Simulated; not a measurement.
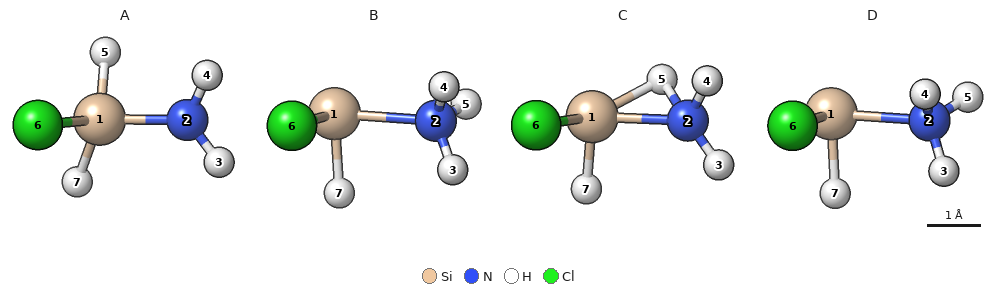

4 geometries from a converged minimum-energy path of SiNH₄Cl, shuffled. Style: ball-and-stick. Shown face on.

These are results of RKS LDA/6-31G*, not measurements. Set-up: 7 movable images; climbing image; force threshold 0.05 eV/Å; iteration limit 60; starting path through a guess of the saddle point.

### Which frame is the transition state?

C. In order along the path, whose images run from 0 to 8: A (image 1, +7.9 kcal/mol), C (image 3, +60.3 kcal/mol), B (image 6, +28.5 kcal/mol), D (image 7, +27.9 kcal/mol). A hydrogen atom shifts from one atom to another. Breaking: Si1–H5 (1.49 → 1.66 at the top → 2.63 Å). Forming: N2–H5 (2.59 → 1.39 at the top → 1.03 Å).

Wall time of the runs: LDA/6-31G* vibrational analysis, 31 s; LDA/6-31G* path search (7 atoms), 1.7 min. They ran on one thread of Arm Neoverse V1. Each time covers all that its run computed. The hosts were shared, and the program was a development build.
